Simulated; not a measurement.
# Neighbours in YP, shell by shell

YP (space group F4̄3m, No. 216); a = 6.224 Å. This is the relaxed structure, by PBEsol.

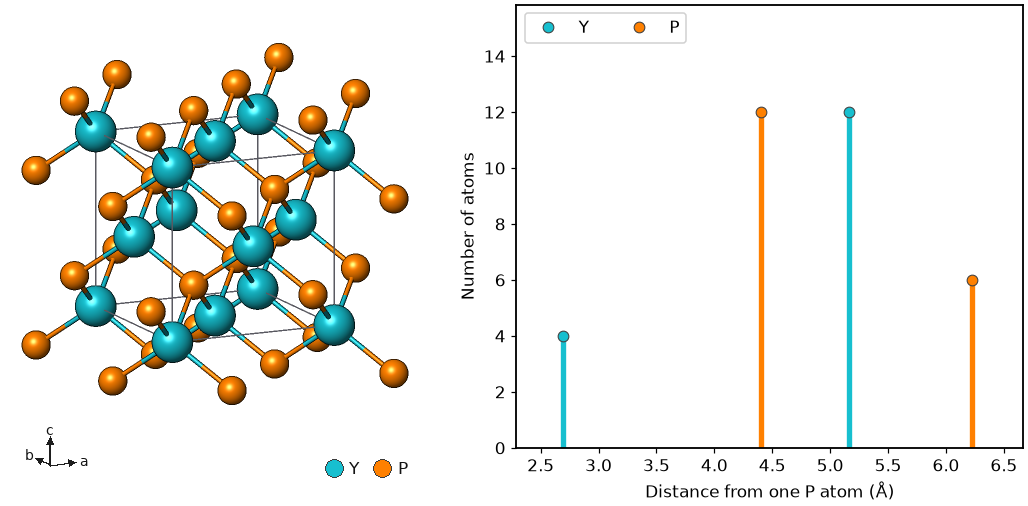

Counting outward from one P, the atoms come in shells: 4 Y at 2.70 Å, 12 P at 4.40 Å, 12 Y at 5.16 Å and 6 P at 6.22 Å. These are the distances at which a pair distribution function of the crystal peaks. The nearest other P atoms lie 4.40 Å away, 1.63 times as far as the first shell.

```
distance (Å)  element  atoms
       2.695        Y      4
       4.401        P     12
       5.161        Y     12
       6.224        P      6
```

This arrangement was built for the calculation; it isn't taken from a measured crystal.

Measured cost: 2.9 s on 2 threads of Arm Neoverse V2, shared host (cell relaxation, PBEsol, YP, 2 atoms, k-mesh 8×8×8, cutoff 420 eV).
